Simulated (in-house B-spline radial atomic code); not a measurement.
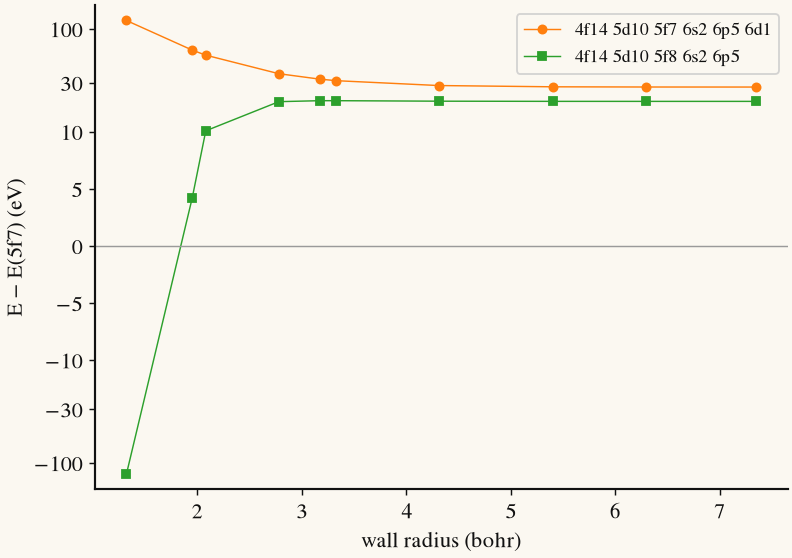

System: the Cm³⁺ ion, configuration [Rn] 5f7. It is put inside a hard spherical wall of varying radius. The calculation used an in-house B-spline radial code at this level: scalar-relativistic (spin-free one-electron X2C) PBE, spherical fractional occupations, Fermi nucleus, hard spherical wall, basis-set limit. The runs are spin-unpolarised. The plot shows the energy of other fillings against the starting one at the same radius, on a scale that is linear within ±10 eV and logarithmic beyond.

Question: Which of the fillings is lower at each radius?

Answer: Against 5f7: 4f14 5d10 5f7 6s2 6p5 6d1 lies 27.2 eV above it at 7.35 bohr and never crosses it, ending at 120.9 eV at 1.32 bohr; 4f14 5d10 5f8 6s2 6p5 lies 19.7 eV above it at 7.35 bohr and crosses it between 1.95 and 1.32 bohr, ending at −128.5 eV at 1.32 bohr. At the tightest wall the lowest of the fillings run is 4f14 5d10 5f8 6s2 6p5; others weren't tried.

Cost: 30 timed runs behind this took 0.1 to 0.17 s of wall time each (median 0.12 s), on one thread (processor not recorded).
